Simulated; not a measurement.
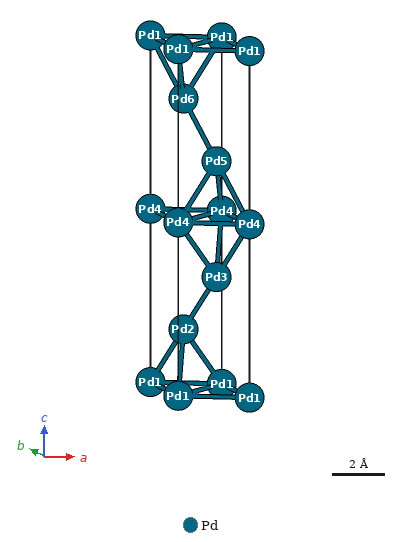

The input geometry (ball-and-stick view of the cell of the calculation, seen slightly off an axis; atoms are numbered from 1 in the order of the input). Near neighbours in the crystal (not all of them lie inside the picture): Pd has 12 Pd at 2.78 to 2.80 Å.

# Single-point calculation of Pd

Pd (6 atoms in the cell), computed with DFT PBE, scalar-relativistic, plane waves, PAW, no spin polarisation.

The structure was built on a prototype by a generator; it need not be a known phase. It belongs to a series of runs on one base structure; here: stacking ABCACB, relaxed, on a denser mesh. Figures and captions count atoms from 1; the log counts them from 0 in places.

Input
```yaml
crystal:
  lattice:
    - [2.782139334, 0.0, 0.0]
    - [-1.391069667, 2.4094033401, 0.0]
    - [0.0, 0.0, 13.7310617491]
  atoms:
    - { symbol: Pd, position: [0.0, 0.0, 0.0] }
    - { symbol: Pd, position: [0.3333333333, 0.6666666667, 0.1670349499] }
    - { symbol: Pd, position: [0.6666666667, 0.3333333333, 0.3329650501] }
    - { symbol: Pd, position: [0.0, 0.0, 0.5] }
    - { symbol: Pd, position: [0.6666666667, 0.3333333333, 0.6670349499] }
    - { symbol: Pd, position: [0.3333333333, 0.6666666667, 0.8329650501] }
basis:
  ecutwfc: 420
kpoints:
  mp_grid: { grid: [30, 30, 8] }
hamiltonian:
  xc: pbe
scf:
  occupations: { method: gaussian, width: 0.1 }
output:
  forces: true
  stress: true
  eigenvalues: true
```

Launch command:
```bash
dft run input.yaml --threads 1 --pin off --max-ram 2560MiB --backend cpu --events-out ev --progress --plain --runs-dir out
```

The program's output
```
Engine: dft, x86_64-unknown-linux-gnu
Pseudopotentials: kind: paw
Pseudopotential: Pd, paw, valence charge 18, recommended cutoff 420 eV (normal), Pd.paw
Functional definition: PBE
  parameter kappa = 0.804
  parameter beta = 0.06672455060314922
  exchange = pbe_x(kappa = kappa, mu = beta*pi^2/3)
  correlation = pbe_c(beta = beta)
Crystal: 6 atoms, lattice volume = 92.043 Å³
Basis set: ecut = 420 eV, 1821 PW (Γ), exchange–correlation on 40×40×192 points (8 copies of the dense FFT grid, shifted against one another)
Bands: 65, of which v1, the nominal top of the filled ones, is band 54 counted from 1 (53 counted from 0)
Symmetry: 24 space group operations
Space group: P63/mmc (ITA 194), of the structure as read, at distance tolerance 4.5e-5 Å
k-points: 455 of 7200
Non-local potential: Pd, projectors of the file, l = 0: 2, l = 1: 2, l = 2: 2, l = 3: 1
PAW form: soft (Blöchl's): semilocal exchange-correlation on the pseudo side does not see the compensation charge
PAW one-centre angular grid: Pd, 590 points (default); XC on 64 Gauss nodes
Initial density: superposition of atomic densities (neutral atoms: chi_scale 0, normalization atom), corrected by the library's trained network
Initial wavefunctions: pseudopotential atomic-orbital guess
Functional: x = pbe(κ = 0.804, μ = 0.2195149727645171), c = pbe(β = 0.06672455060314922)
SCF iter   1: F=—  HF=-41837.071874 eV  |F-HF|=—  |Δ(HF+E_count)|=         —  Δρ=5.65e-3  dr2=3.28e-2  ethr=1.77e-3  ⟨swp⟩=5.5  Hψ=105461  notcnv=0  defer=543
preconditioner: auto → Kerker (q_TF=auto, 2.802 Å⁻¹)  [metal: Δε(μ)=0.000 eV  Ē_g=8.605 eV  σ=0.100 eV  W_gap=0.00  n_scr=42 (ndim 8)  ℏωp=30.0 eV  f_vac=0.000  D(μ)=15.02/eV (n_scr^D=268)]
SCF iter   2: F=—  HF=-41837.071902 eV  |F-HF|=—  |Δ(HF+E_count)|=   2.78e-5  Δρ=2.70e-3  dr2=7.95e-3  ethr=3.04e-5  ⟨swp⟩=1.3  Hψ=34737  notcnv=0  defer=579
SCF iter   3: F=—  HF=-41837.072148 eV  |F-HF|=—  |Δ(HF+E_count)|=   2.46e-4  Δρ=4.94e-4  dr2=7.65e-4  ethr=7.36e-6  ⟨swp⟩=1.0  Hψ=27511  notcnv=0  defer=579
SCF iter   4: F=—  HF=-41837.072127 eV  |F-HF|=—  |Δ(HF+E_count)|=   2.08e-5  Δρ=1.56e-4  dr2=5.14e-5  ethr=7.08e-7  ⟨swp⟩=1.0  Hψ=27511  notcnv=0  defer=579
SCF iter   5: F=—  HF=-41837.072151 eV  |F-HF|=—  |Δ(HF+E_count)|=   2.34e-5  Δρ=5.02e-5  dr2=7.44e-6  ethr=4.76e-8  ⟨swp⟩=1.3  Hψ=29347  notcnv=0  defer=579
SCF iter   6: F=—  HF=-41837.072151 eV  |F-HF|=—  |Δ(HF+E_count)|=   2.19e-7  Δρ=1.42e-5  dr2=2.07e-7  ethr=6.89e-9  ⟨swp⟩=1.0  Hψ=27525  notcnv=0  defer=579
SCF iter   7: F=-41837.072151 eV  HF=-41837.072151 eV  |F-HF|=1.61e-8  |Δ(HF+E_count)|=   8.53e-9  Δρ=4.25e-6  dr2=2.35e-8  ethr=9.26e-11  ⟨swp⟩=9.1  Hψ=107950  notcnv=0
SCF 1 converged in 7 iterations: F = -41837.072151 eV  dr2 = 2.35e-8
  greatest PAW one-centre occupation: 0.999 electrons in one spin orbital (limit 2), on the Pd atom at site 5 (counted from 0), in its partial waves of l = 0
```

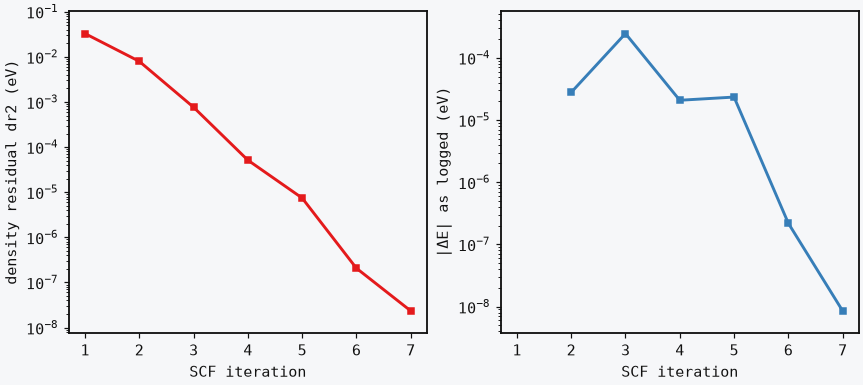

Convergence of the self-consistent field: density residual dr2 and size of the energy change against the SCF iteration. The residual falls at every step.

```
SCF converged after 7 iterations
Free energy (F): -41837.072151 eV
Harris-Foulkes:  -41837.072151 eV  (|F-HF|=1.61e-8)
Internal energy: -41836.996576 eV  (E = F + TS)
E sigma→0 (E₀):  -41837.034363 eV
Entropy (-TS):   -0.075574 eV (-12.596 meV/atom)
Fermi energy:    18.800277 eV
--- Per-component energies (eV) ---
  E_band       = -913.620259
  E_kinetic    = 3078.814740
  E_local      = -10824.517400  (includes V_loc(G=0)·N_el)
  E_nonlocal   = 1303.409488
  E_hartree    = 4386.451954
  E_xc         = -1010.768574
  E_vxc        = -1268.000124  (∫ρ·V_xc dr)
  E_paw        = -22501.272204  (= ΣΔE_a)
  E_vpaw       = -1976.241563  (= ΣTr[D̂ρ^β])
  E_aug_tail   = 0.001247  (compensation charges beyond the density's cutoff)
  E_ewald      = -16269.115829
  E_smearing   = -0.075574  (= −TS)
  E_closure    = 0.000000  (closes the sum)
  Σ components = -41837.072151   (vs F -41837.072151, Δ=0.00e0)
--- Forces (eV/Å), atoms counted from 1 ---
  atom   1  Pd    -0.00000000     0.00000000     0.00000000
  atom   2  Pd     0.00000000     0.00000000    -0.00141318
  atom   3  Pd    -0.00000000    -0.00000000     0.00141318
  atom   4  Pd     0.00000000    -0.00000000     0.00000000
  atom   5  Pd    -0.00000000    -0.00000000    -0.00141318
  atom   6  Pd     0.00000000     0.00000000     0.00141318
  max |Σ_I F_I| component: 2.31e-18 eV/Å
--- Stress (GPa, compression-positive) ---
        0.031208      -0.000000       0.000000
        0.000000       0.031208       0.000000
        0.000000       0.000000      -0.026913
  P = ⅓ Tr σ = 0.0118 GPa (0.118 kbar)
--- Band table (eV; the first three rows and the last of 455) ---
  k-point 0: bands = ["-65.2090", "-65.1998", "-65.1961", "-65.1782", "-65.1733", "-65.1645", "-31.0757", "-30.9910", "-30.9881", "-30.8212", "-30.8083", "-30.7932", "-30.7932", "-30.7814", "-30.7814", "-30.7803", "-30.7803", "-30.7576", "-30.7576", "-30.7545", "-30.7545", "-30.7436", "-30.7436", "-30.7261", "11.9362", "12.8195", "12.8327", "13.7844", "13.8580", "13.8599", "15.8696", "15.9094", "16.0839", "16.1099", "16.1099", "16.1775", "16.1775", "16.1785", "16.1785", "16.2430", "16.2430", "16.3658", "16.3658", "16.4634", "16.4634", "17.1670", "17.1718", "17.4768", "17.4768", "17.5039", "17.5039", "17.7885", "17.7885", "18.1834", "18.1834", "18.3605", "18.3605", "18.7040", "18.7040", "19.8210", "25.6845", "29.7277", "29.8328", "35.0060", "35.4160"]
  k-point 1: bands = ["-65.2088", "-65.2010", "-65.1948", "-65.1793", "-65.1723", "-65.1647", "-31.0742", "-31.0084", "-30.9692", "-30.8364", "-30.7945", "-30.7930", "-30.7930", "-30.7836", "-30.7836", "-30.7779", "-30.7779", "-30.7594", "-30.7594", "-30.7530", "-30.7530", "-30.7438", "-30.7438", "-30.7276", "11.9514", "12.6354", "13.0252", "13.7872", "13.8348", "13.8633", "15.8750", "15.9217", "16.0789", "16.1070", "16.1070", "16.1651", "16.1651", "16.1871", "16.1871", "16.2597", "16.2597", "16.3602", "16.3602", "16.4574", "16.4574", "16.8154", "17.4793", "17.4793", "17.5053", "17.5053", "17.5616", "17.7964", "17.7964", "18.1455", "18.1455", "18.3957", "18.3957", "18.6964", "18.6964", "19.7438", "25.7839", "29.0404", "30.5351", "34.6976", "35.4115"]
  k-point 2: bands = ["-65.2083", "-65.2028", "-65.1924", "-65.1816", "-65.1706", "-65.1652", "-31.0698", "-31.0253", "-30.9477", "-30.8577", "-30.7923", "-30.7923", "-30.7860", "-30.7860", "-30.7777", "-30.7749", "-30.7749", "-30.7622", "-30.7622", "-30.7507", "-30.7507", "-30.7444", "-30.7444", "-30.7321", "11.9969", "12.4604", "13.2232", "13.7827", "13.7953", "13.8552", "15.9012", "15.9508", "16.0642", "16.1030", "16.1030", "16.1428", "16.1428", "16.2104", "16.2104", "16.2895", "16.2895", "16.3469", "16.3469", "16.4402", "16.4402", "16.5120", "17.4860", "17.4860", "17.5077", "17.5077", "17.8210", "17.8210", "17.9785", "18.0721", "18.0721", "18.4617", "18.4617", "18.6741", "18.6741", "19.5272", "26.0667", "28.3292", "31.2923", "34.1379", "35.4064"]
  k-point 454: bands = ["-65.1559", "-65.1559", "-65.1495", "-65.1495", "-65.1495", "-65.1495", "-31.0118", "-31.0118", "-31.0100", "-31.0100", "-31.0081", "-31.0081", "-30.9644", "-30.9644", "-30.9529", "-30.9529", "-30.9422", "-30.9422", "-30.8356", "-30.8356", "-30.8322", "-30.8322", "-30.8106", "-30.8106", "14.7113", "14.7113", "14.8200", "14.8200", "14.9539", "14.9539", "15.2383", "15.2383", "15.3341", "15.3341", "15.4947", "15.4947", "16.0780", "16.0780", "16.1407", "16.1407", "16.1586", "16.1586", "17.1078", "17.1078", "17.4236", "17.4236", "17.6917", "17.6917", "18.5200", "18.5200", "18.5232", "18.5232", "18.5394", "18.5394", "24.7788", "24.7788", "24.8484", "24.8484", "24.9738", "24.9738", "26.1783", "26.1783", "26.8299", "26.8299", "27.6637"]
```

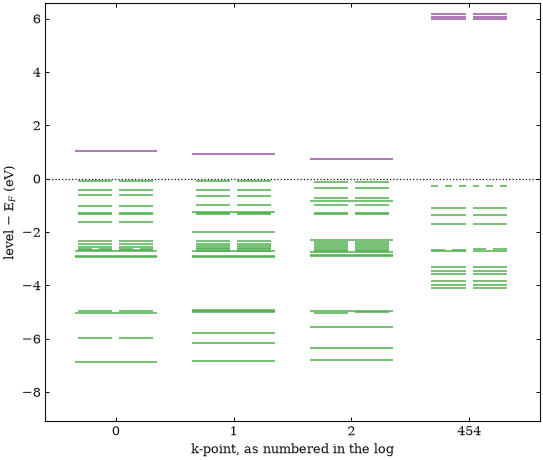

Kohn–Sham levels near the Fermi level (dotted) at the few k-points that the log prints; levels within 0.02 eV of each other stand side by side. The system is metallic on the full mesh.

Summary

```tsv
quantity	value
outcome	converged
space group (tolerance 0.01 Å)	P6₃/mmc (194)
electrons treated	108
free energy	−41837.0722 eV
Fermi energy	18.800 eV
gap on the k-point mesh	none (metallic)
pressure	0.01 GPa
largest force (length of the vector)	0.001 eV/Å
hardware	1 thread of Intel Xeon (Sapphire Rapids), 16 GiB of memory available, shared host
wall time	69 s
peak memory	1.7 GiB
```
